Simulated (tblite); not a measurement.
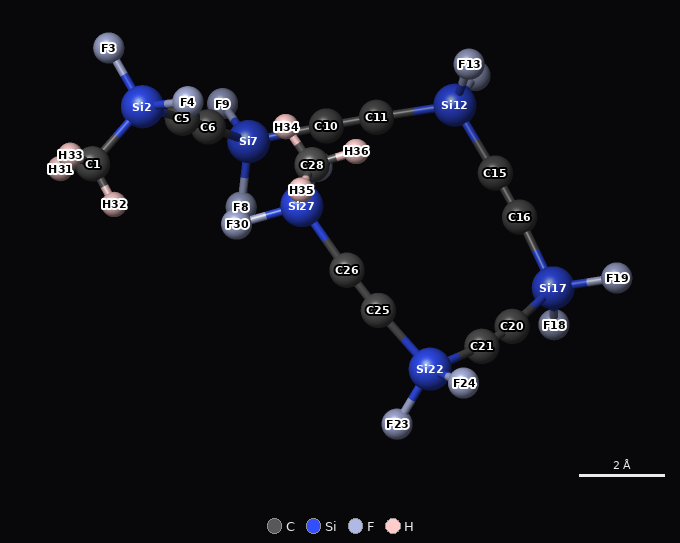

Fig. 1: The input geometry (ball-and-stick view, seen at a tilt; atoms are numbered from 1 in the order of the input). Bond lengths as drawn: C–C 1.20 to 1.21 Å, C–H 1.09 to 1.10 Å, C–Si 1.84 to 1.88 Å and F–Si 1.60 to 1.61 Å.

Run report: C₁₂H₆F₁₂Si₆, geometry relaxation

System: C₁₂H₆F₁₂Si₆, SMILES C[Si](F)(F)C#C[Si](F)(F)C#C[Si](F)(F)C#C[Si](F)(F)C#C[Si](F)(F)C#C[Si](C)(F)F.
Method: GFN2-xTB geometry optimisation, gas phase (tblite 0.8.0).

**The input**
```
{"job": {"kind": "relax", "xc": "GFN2-xTB", "basis": "xTB"}, "charge": 0, "multiplicity": 1}
C     -4.122300    -3.025300    -2.799300
Si    -3.974200    -2.889800    -0.974300
F     -5.277300    -3.518700    -0.287300
F     -2.692700    -3.737500    -0.502300
C     -3.759200    -1.138600    -0.355500
C     -3.600700    -0.007600     0.018500
Si    -3.331200     1.756700     0.583300
F     -2.920500     2.641800    -0.688100
F     -4.708400     2.315100     1.180300
C     -2.002400     1.955500     1.886400
C     -1.138900     2.113500     2.707000
Si     0.220400     2.389000     3.964600
F      0.548000     1.000000     4.694400
F     -0.279900     3.448400     5.054400
C      1.791300     3.043400     3.174800
C      2.789300     3.422700     2.627800
Si     4.321300     3.938200     1.667700
F      4.181400     5.469000     1.234800
F      5.610500     3.751700     2.599500
C      4.509300     2.877800     0.135900
C      4.507000     2.131200    -0.806500
Si     4.328000     0.865200    -2.179100
F      4.097800     1.620600    -3.565900
F      5.654900    -0.028900    -2.261300
C      2.865800    -0.252100    -1.818700
C      1.902800    -0.911600    -1.497000
Si     0.409200    -1.848400    -0.895200
C      0.796900    -3.540500    -0.281500
F     -0.245000    -0.995300     0.294900
F     -0.653900    -1.949300    -2.089200
H     -4.993000    -2.468200    -3.165000
H     -3.243900    -2.622600    -3.301900
H     -4.244800    -4.065400    -3.112500
H     -0.097200    -4.047600     0.091800
H      1.223900    -4.162100    -1.079200
H      1.521400    -3.508600     0.535100
```

The first line tells a small driver script what to run in tblite; the rest is the geometry in Å.

Hardware: 2 CPU threads, shared host.

Launched with:
```bash
OMP_NUM_THREADS=2 python <driver script> task.json out
```

**The program's output**
```
step      E/eV     max force
  0   -2620.71900    1.676
  1   -2620.66912    3.379
  2   -2620.86503    0.397
  3   -2620.90479    0.470
  4   -2620.96072    1.875
  5   -2620.97865    1.552
  6   -2621.00355    0.312
  7   -2621.01351    0.374
  8   -2621.02637    1.109
  9   -2621.04222    0.736
 10   -2621.05171    0.509
 11   -2621.05648    0.437
 12   -2621.05739    0.532
 13   -2621.05994    0.145
 14   -2621.06086    0.055
 15   -2621.06116    0.079
 16   -2621.06258    0.089
 17   -2621.06424    0.067
 18   -2621.06482    0.065
 19   -2621.06561    0.207
 20   -2621.06661    0.115
 21   -2621.06750    0.115
 22   -2621.06901    0.089
 23   -2621.06942    0.169
 24   -2621.07029    0.068
 25   -2621.07141    0.103
 26   -2621.07360    0.140
 27   -2621.07491    0.105
 28   -2621.07586    0.204
 29   -2621.07690    0.139
 30   -2621.07783    0.094
 31   -2621.07981    0.054
 32   -2621.08060    0.068
 33   -2621.08183    0.156
 34   -2621.08266    0.189
 35   -2621.08401    0.080
 36   -2621.08566    0.091
 37   -2621.08634    0.082
 38   -2621.08752    0.081
 39   -2621.08856    0.071
 40   -2621.08962    0.056
 41   -2621.09041    0.052
 42   -2621.09118    0.054
 43   -2621.09200    0.054
 44   -2621.09278    0.061
 45   -2621.09331    0.045
 46   -2621.09369    0.037
 47   -2621.09410    0.046
 48   -2621.09463    0.070
 49   -2621.09513    0.060
 50   -2621.09544    0.029
 51   -2621.09562    0.020
```

**Trajectory as extended XYZ (Å, eV, eV/Å), 6 of the 24 frames kept, from step=0 to step=51**
```
36
Properties=species:S:1:pos:R:3:forces:R:3 step=0 energy=-2620.71900
C    -4.1223   -3.0253   -2.7993   -0.3000   0.0290  -1.1570
Si   -3.9742   -2.8898   -0.9743    0.3180   0.7670   0.8050
F    -5.2773   -3.5187   -0.2873    0.1500  -0.1100   0.1960
F    -2.6927   -3.7375   -0.5023   -0.2050  -0.0640   0.2290
C    -3.7592   -1.1386   -0.3555   -0.1270  -1.1120  -0.2470
C    -3.6007   -0.0076    0.0185    0.2040   1.2970   0.3980
Si   -3.3312    1.7567    0.5833    0.4390  -0.7920   0.2730
F    -2.9205    2.6418   -0.6881   -0.2030   0.0020   0.1930
F    -4.7084    2.3151    1.1803    0.1570   0.0820  -0.2080
C    -2.0024    1.9555    1.8864   -0.8840  -0.1060  -0.8980
C    -1.1389    2.1135    2.7070    0.9580   0.1770   0.9020
Si    0.2204    2.3890    3.9646    0.1100   0.1210  -0.8620
F     0.5480    1.0000    4.6944   -0.0970   0.3290   0.0400
F    -0.2799    3.4484    5.0544    0.0750  -0.2740   0.0110
C     1.7913    3.0434    3.1748   -1.2990  -0.5720   0.6700
C     2.7893    3.4227    2.6278    1.3600   0.4800  -0.8540
Si    4.3213    3.9382    1.6677   -0.5760  -0.7410  -0.1220
F     4.1814    5.4690    1.2348    0.1870  -0.0870   0.1580
F     5.6105    3.7517    2.5995   -0.1760   0.2420  -0.1750
C     4.5093    2.8778    0.1359   -0.1410   0.7190   1.0540
C     4.5070    2.1312   -0.8065   -0.1180  -0.9150  -0.9810
Si    4.3280    0.8652   -2.1791   -0.5070  -0.0200   0.8340
F     4.0978    1.6206   -3.5659    0.2010  -0.1510   0.0210
F     5.6549   -0.0289   -2.2613   -0.1820   0.2250  -0.1870
C     2.8658   -0.2521   -1.8187    0.3800   0.3270  -0.0440
C     1.9028   -0.9116   -1.4970   -0.1310   0.1480   0.0410
Si    0.4092   -1.8484   -0.8952    0.2860   0.5730  -0.2580
C     0.7969   -3.5405   -0.2815    0.3340  -1.0290   0.2190
F    -0.2450   -0.9953    0.2949   -0.1700   0.1670  -0.1820
F    -0.6539   -1.9493   -2.0892   -0.1490   0.2460   0.0330
H    -4.9930   -2.4682   -3.1650    0.2350  -0.1700   0.0210
H    -3.2439   -2.6226   -3.3019   -0.0830  -0.0740   0.0100
H    -4.2448   -4.0654   -3.1125    0.0350   0.1610  -0.0080
H    -0.0972   -4.0476    0.0918    0.1530   0.0880  -0.0930
H     1.2239   -4.1621   -1.0792   -0.1260   0.1130   0.2990
H     1.5214   -3.5086    0.5351   -0.1080  -0.0760  -0.1290
36
Properties=species:S:1:pos:R:3:forces:R:3 step=5 energy=-2620.97865
C    -4.1277   -3.0181   -2.8256   -0.0180   0.0350  -0.1590
Si   -3.9609   -2.8478   -0.9678    0.0010  -0.3220  -0.0660
F    -5.2360   -3.5249   -0.2603    0.1840   0.0370   0.0780
F    -2.7231   -3.7446   -0.4622   -0.1480   0.0620   0.1090
C    -3.7535   -1.1368   -0.3318    0.1080   0.5400   0.2110
C    -3.5910    0.0108    0.0248   -0.0490  -0.9250  -0.2060
Si   -3.2978    1.7101    0.6084   -0.0410   0.3290   0.0140
F    -2.9521    2.6322   -0.6476    0.0240   0.1060  -0.0900
F    -4.6704    2.3194    1.1446   -0.1180   0.0870   0.0390
C    -1.9984    1.9578    1.8804    0.0730  -0.0640   0.0290
C    -1.1317    2.1155    2.7054    0.0500   0.0270  -0.0920
Si    0.2276    2.4035    3.9025    0.1060   0.0190   0.1090
F     0.5331    1.0539    4.6948    0.0270  -0.0710   0.0610
F    -0.2639    3.3990    5.0443   -0.0320   0.0680   0.1100
C     1.7941    3.0339    3.1616   -1.3340  -0.5210   0.5980
C     2.7847    3.4135    2.6132    1.2320   0.4030  -0.7860
Si    4.2820    3.8922    1.6536    0.0220   0.0730   0.1020
F     4.2094    5.4327    1.2639    0.0220   0.1500  -0.0130
F     5.5788    3.7863    2.5699    0.1150   0.0260   0.0700
C     4.4863    2.8653    0.1449   -0.1100   0.1860   0.3560
C     4.4887    2.1165   -0.7975   -0.0720  -0.2340  -0.1950
Si    4.2958    0.8718   -2.1290    0.2270   0.0660  -0.1530
F     4.1296    1.5859   -3.5383    0.0250   0.0880  -0.2080
F     5.6217    0.0076   -2.2867    0.1790  -0.0780  -0.0540
C     2.8775   -0.2331   -1.8089   -0.7400  -0.4280   0.2900
C     1.8972   -0.8763   -1.4963    0.3280   0.2960  -0.0900
Si    0.4379   -1.8418   -0.9051   -0.2510  -0.0200   0.0700
C     0.8107   -3.5647   -0.2755    0.0560  -0.0770  -0.0080
F    -0.2667   -0.9723    0.2556   -0.0010   0.0170  -0.2380
F    -0.6666   -1.9057   -2.0729    0.0470   0.1580   0.1240
H    -4.9960   -2.4699   -3.1884    0.1040  -0.0500  -0.0460
H    -3.2428   -2.6257   -3.3212   -0.0760  -0.0130  -0.0550
H    -4.2438   -4.0617   -3.1228    0.0130   0.1230   0.0530
H    -0.0938   -4.0507    0.0876    0.0490   0.0460  -0.0280
H     1.2271   -4.1827   -1.0669    0.0140  -0.0520   0.0750
H     1.5275   -3.5292    0.5407   -0.0140  -0.0870  -0.0120
36
Properties=species:S:1:pos:R:3:forces:R:3 step=11 energy=-2621.05648
C    -4.1253   -3.0099   -2.8453    0.0090  -0.0180  -0.0020
Si   -3.9547   -2.8572   -0.9830    0.0170  -0.0790   0.0750
F    -5.1965   -3.5313   -0.2236   -0.0080  -0.0130  -0.0010
F    -2.7467   -3.7511   -0.4156    0.0320  -0.0200  -0.0120
C    -3.7442   -1.1524   -0.3240    0.0880   0.3600   0.0710
C    -3.5712   -0.0110    0.0400   -0.0320  -0.2930  -0.0670
Si   -3.3031    1.7149    0.6038    0.0480   0.0920   0.0420
F    -2.9616    2.6505   -0.6479   -0.0110  -0.0080   0.0010
F    -4.6755    2.3392    1.1365    0.0220  -0.0130  -0.0090
C    -1.9874    1.9447    1.8766   -0.2990  -0.0680  -0.3110
C    -1.1151    2.1223    2.6876    0.2760   0.0520   0.2500
Si    0.2266    2.4040    3.9150   -0.0540  -0.0370   0.0010
F     0.5335    1.0563    4.7123    0.0120  -0.0280   0.0340
F    -0.2641    3.3937    5.0650    0.0050   0.0190   0.0210
C     1.7768    3.0208    3.1369   -0.0380  -0.0190  -0.0050
C     2.7830    3.3978    2.5863    0.0250   0.0190  -0.0230
Si    4.2908    3.9052    1.6615    0.0410  -0.0070  -0.0550
F     4.2277    5.4497    1.2745    0.0190   0.0250   0.0090
F     5.5934    3.8079    2.5746    0.0110   0.0180   0.0080
C     4.4539    2.8486    0.1610   -0.0230   0.1350   0.2060
C     4.4634    2.0992   -0.7841   -0.0440  -0.2050  -0.2060
Si    4.2981    0.8635   -2.1430    0.0440   0.0590   0.0140
F     4.1518    1.5822   -3.5590    0.0160  -0.0240   0.0100
F     5.6378    0.0116   -2.3098   -0.0360   0.0130  -0.0100
C     2.8562   -0.2236   -1.7827   -0.1740  -0.0940   0.0330
C     1.8731   -0.8633   -1.4829    0.2430   0.1100  -0.0370
Si    0.4281   -1.8529   -0.8987   -0.0900   0.0830   0.0030
C     0.8209   -3.5779   -0.2750   -0.0320   0.0020  -0.0040
F    -0.2930   -0.9432    0.2111   -0.0470  -0.0010   0.0170
F    -0.6818   -1.8559   -2.0580   -0.0200  -0.0120  -0.0070
H    -4.9915   -2.4691   -3.2159    0.0210   0.0080   0.0060
H    -3.2459   -2.6231   -3.3508    0.0030   0.0080  -0.0210
H    -4.2428   -4.0537   -3.1266    0.0040  -0.0160  -0.0440
H    -0.0897   -4.0500    0.0840   -0.0250  -0.0510   0.0200
H     1.2365   -4.2089   -1.0550    0.0030   0.0010  -0.0120
H     1.5320   -3.5556    0.5457   -0.0040   0.0050   0.0040
36
Properties=species:S:1:pos:R:3:forces:R:3 step=29 energy=-2621.07690
C    -4.0827   -3.0113   -2.8354    0.0070  -0.0130  -0.0130
Si   -3.8804   -2.8736   -0.9715   -0.0150  -0.0490  -0.0400
F    -5.1295   -3.5228   -0.2028   -0.0020  -0.0250   0.0090
F    -2.6859   -3.7879   -0.4083    0.0180   0.0030  -0.0200
C    -3.6596   -1.1604   -0.3353    0.0370   0.1310   0.0310
C    -3.5161   -0.0152    0.0229   -0.0090  -0.1080  -0.0080
Si   -3.2769    1.7169    0.5797    0.0230   0.0760   0.0170
F    -2.9802    2.6561   -0.6785    0.0350   0.0150  -0.0280
F    -4.6450    2.3330    1.1292   -0.0240  -0.0250   0.0120
C    -1.9589    1.9511    1.8461    0.0630  -0.0260   0.0610
C    -1.1038    2.0922    2.6888   -0.0330   0.0090  -0.0540
Si    0.2355    2.3746    3.9192   -0.0320  -0.0090   0.0100
F     0.5457    1.0479    4.7505    0.0050  -0.0200  -0.0210
F    -0.2342    3.3833    5.0623   -0.0170   0.0140  -0.0030
C     1.7728    2.9926    3.1138   -0.0650  -0.0150   0.0480
C     2.7684    3.4079    2.5720    0.0650   0.0120  -0.0230
Si    4.2841    3.9090    1.6553    0.0190   0.0140  -0.0040
F     4.2600    5.4547    1.2701   -0.0240   0.0100  -0.0270
F     5.5852    3.8197    2.5711    0.0120  -0.0330   0.0070
C     4.4120    2.8237    0.1727    0.0160   0.0060  -0.0240
C     4.4033    2.0683   -0.7705    0.0030   0.0380   0.0450
Si    4.2616    0.8469   -2.1404    0.0550   0.0200  -0.0160
F     4.1649    1.5707   -3.5559   -0.0620   0.0150  -0.0320
F     5.6050    0.0057   -2.3091    0.0320  -0.0620   0.0270
C     2.8183   -0.2362   -1.7798   -0.0490   0.0100   0.0100
C     1.8347   -0.8488   -1.4356    0.0150   0.0140  -0.0170
Si    0.3630   -1.8168   -0.8761   -0.0270  -0.0240   0.0060
C     0.7698   -3.5505   -0.2755   -0.0170  -0.0100   0.0000
F    -0.3994   -0.9151    0.2117    0.0030  -0.0080   0.0090
F    -0.7107   -1.8160   -2.0697   -0.0220  -0.0110   0.0070
H    -4.9530   -2.4588   -3.1807    0.0230   0.0030   0.0250
H    -3.2151   -2.6193   -3.3585    0.0040  -0.0070   0.0150
H    -4.2154   -4.0482   -3.1374    0.0200   0.0000   0.0050
H    -0.1271   -4.0575    0.0712   -0.0270   0.0060  -0.0040
H     1.2020   -4.1536   -1.0698   -0.0120   0.0080  -0.0100
H     1.4812   -3.5405    0.5458   -0.0160   0.0400   0.0000
36
Properties=species:S:1:pos:R:3:forces:R:3 step=43 energy=-2621.09200
C    -4.0267   -3.0150   -2.8256    0.0060  -0.0100   0.0070
Si   -3.8060   -2.8902   -0.9648   -0.0100   0.0220   0.0140
F    -5.0419   -3.5422   -0.1765    0.0210  -0.0180   0.0030
F    -2.6014   -3.8106   -0.4319   -0.0320   0.0180  -0.0040
C    -3.5820   -1.1698   -0.3407   -0.0060  -0.0020   0.0120
C    -3.4537   -0.0207    0.0087   -0.0050  -0.0190  -0.0080
Si   -3.2351    1.7178    0.5594   -0.0170  -0.0130  -0.0250
F    -2.9441    2.6707   -0.6900    0.0150   0.0010  -0.0090
F    -4.6178    2.2983    1.1119   -0.0030   0.0020   0.0000
C    -1.9210    1.9451    1.8276   -0.0400  -0.0140  -0.0210
C    -1.0772    2.0824    2.6798    0.0160   0.0160  -0.0030
Si    0.2443    2.3614    3.9239    0.0000  -0.0020   0.0360
F     0.5508    1.0267    4.7414    0.0110  -0.0280   0.0180
F    -0.2458    3.3674    5.0594   -0.0140   0.0140   0.0370
C     1.7826    2.9901    3.1332    0.0190   0.0140  -0.0060
C     2.7725    3.4061    2.5803    0.0020  -0.0040   0.0020
Si    4.2782    3.9075    1.6496    0.0310   0.0210   0.0070
F     4.2501    5.4484    1.2476   -0.0050   0.0270   0.0130
F     5.5805    3.7974    2.5609    0.0280   0.0150   0.0150
C     4.4093    2.8316    0.1640    0.0060  -0.0230  -0.0160
C     4.4028    2.0666   -0.7708   -0.0130   0.0120  -0.0010
Si    4.2280    0.8337   -2.1246   -0.0110  -0.0270  -0.0220
F     4.1102    1.5373   -3.5494    0.0080  -0.0010  -0.0140
F     5.5496   -0.0465   -2.2746    0.0000  -0.0160  -0.0120
C     2.7570   -0.2122   -1.7583   -0.0460  -0.0130   0.0250
C     1.7640   -0.8161   -1.4249    0.0080   0.0190  -0.0240
Si    0.2869   -1.7857   -0.8775    0.0210   0.0400  -0.0160
C     0.7005   -3.5172   -0.2838   -0.0120   0.0160  -0.0020
F    -0.4665   -0.8962    0.2267    0.0050  -0.0030  -0.0190
F    -0.7849   -1.7845   -2.0737   -0.0010   0.0190   0.0290
H    -4.8964   -2.4536   -3.1557    0.0130   0.0030  -0.0040
H    -3.1596   -2.6219   -3.3476    0.0020  -0.0050  -0.0160
H    -4.1662   -4.0483   -3.1336    0.0120  -0.0160  -0.0170
H    -0.1962   -4.0325    0.0467   -0.0200  -0.0260   0.0110
H     1.1518   -4.1099   -1.0743    0.0040  -0.0140   0.0000
H     1.3970   -3.4935    0.5490    0.0060  -0.0060   0.0110
36
Properties=species:S:1:pos:R:3:forces:R:3 step=51 energy=-2621.09562
C    -4.0098   -3.0218   -2.8281    0.0010   0.0010   0.0100
Si   -3.7977   -2.8956   -0.9654    0.0040   0.0090   0.0090
F    -5.0179   -3.5644   -0.1669   -0.0010  -0.0010  -0.0170
F    -2.5878   -3.8104   -0.4365   -0.0040   0.0020   0.0020
C    -3.5785   -1.1757   -0.3375   -0.0140   0.0050  -0.0080
C    -3.4463   -0.0237    0.0011   -0.0030  -0.0050   0.0060
Si   -3.2250    1.7149    0.5531    0.0020  -0.0140  -0.0030
F    -2.9227    2.6725   -0.6908    0.0050  -0.0160   0.0010
F    -4.6123    2.2929    1.0983    0.0120   0.0030  -0.0070
C    -1.9165    1.9438    1.8293   -0.0080  -0.0040  -0.0090
C    -1.0664    2.0914    2.6744   -0.0030   0.0000   0.0020
Si    0.2489    2.3637    3.9303   -0.0030   0.0010   0.0020
F     0.5530    1.0230    4.7408    0.0120  -0.0050  -0.0060
F    -0.2560    3.3526    5.0754    0.0070   0.0080   0.0060
C     1.7910    2.9984    3.1457    0.0050   0.0010  -0.0030
C     2.7810    3.4044    2.5846    0.0060  -0.0090   0.0060
Si    4.2868    3.9080    1.6506    0.0060   0.0020   0.0030
F     4.2463    5.4529    1.2621   -0.0050  -0.0010  -0.0070
F     5.5935    3.8121    2.5583    0.0070  -0.0040  -0.0010
C     4.4189    2.8303    0.1624   -0.0080   0.0030  -0.0040
C     4.4027    2.0720   -0.7785   -0.0060   0.0000   0.0100
Si    4.2161    0.8309   -2.1264    0.0010   0.0030  -0.0030
F     4.1071    1.5196   -3.5594    0.0000   0.0110   0.0000
F     5.5251   -0.0681   -2.2792   -0.0020  -0.0040   0.0090
C     2.7366   -0.1991   -1.7499   -0.0140  -0.0010  -0.0140
C     1.7395   -0.8056   -1.4357    0.0100   0.0020   0.0060
Si    0.2685   -1.7775   -0.8801   -0.0050   0.0100   0.0030
C     0.6788   -3.5098   -0.2844    0.0050  -0.0060   0.0050
F    -0.4748   -0.8863    0.2290    0.0000   0.0080   0.0110
F    -0.8158   -1.7646   -2.0639   -0.0030   0.0050  -0.0020
H    -4.8765   -2.4569   -3.1601    0.0020  -0.0120  -0.0150
H    -3.1411   -2.6281   -3.3476    0.0020  -0.0040   0.0060
H    -4.1470   -4.0546   -3.1401    0.0000   0.0020   0.0010
H    -0.2164   -4.0304    0.0432   -0.0170   0.0050   0.0030
H     1.1372   -4.1057   -1.0684    0.0030   0.0010  -0.0190
H     1.3710   -3.4837    0.5520    0.0080   0.0030   0.0180
```

**Results in brief**

| quantity | value |
| --- | --- |
| outcome | converged |
| total energy | −2621.0956 eV |
| HOMO | −11.89 eV |
| LUMO | −8.07 eV |
| point group | C1 |
| dipole moment | 4.16 D |
| wall time | 4.1 s (CPU time 5.2 s) |
| peak memory | 0.19 GiB |

Hardware used: 2 threads of Arm Neoverse N1. The machine was shared with other jobs.
